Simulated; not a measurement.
# Bands of GeH along high-symmetry lines

A single layer of GeH with a hexagonal cell, 3.8 Å from its lowest to its highest nuclei; a = 4.043 Å in the plane. The plot shows bands calculated with the PBE functional (a plane-wave cutoff of 420 eV and 6 × 6 × 1 k-points). Dots are the computed points. Zero is the top of the valence band.

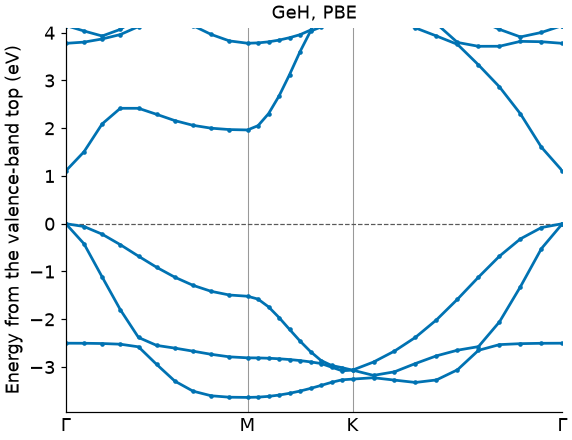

Both band edges lie at Γ on this path. The gap is 1.10 eV and direct on this path, to within 0.01 eV. The uppermost set of filled bands, three in number, spans 3.6 eV on these lines. PBE as a rule gives too small a gap, so the measured one is probably larger. Spin–orbit coupling isn't included.

Measured cost: 4.6 s on 4 threads of Arm Neoverse N1, shared host (SCF and bands, PBE, GeH, 4 atoms, k-mesh 6×6×1, cutoff 420 eV).
